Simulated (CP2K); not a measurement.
# The C K edge of trans-1,2-dichloroethylene in the gas phase

The C K edge of one free molecule of trans-1,2-dichloroethylene (C₂H₂Cl₂), computed by linear-response time-dependent DFT in CP2K (PBE with 45 % exact exchange, aug-pc-1 basis) at a relaxed geometry; the core level is corrected by the GW2X method. Each line is drawn as a Gaussian of 0.5 eV full width. The dashed line marks the ionisation threshold.

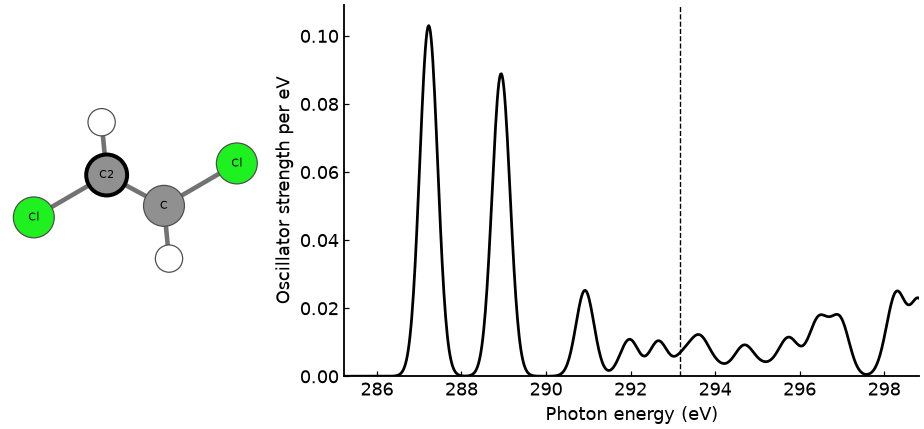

The first maximum lies at 287.2 eV, 5.9 eV below the threshold at 293.2 eV. C2 stands for two atoms with the same bonds; the curves are for one atom. Against measured spectra such C 1s lines come out up to 2.5 eV too high, by how much varies from molecule to molecule. Vibrations aren't included. Lines above the threshold stand for a continuum and depend on the basis set.

Cost of the run (CP2K, core-level spectrum, PBEh(45%), all-electron, C2H2Cl2, 6 atoms, basis aug-pc-1): 14 s of wall time on 2 threads of Arm Neoverse V2, shared host.
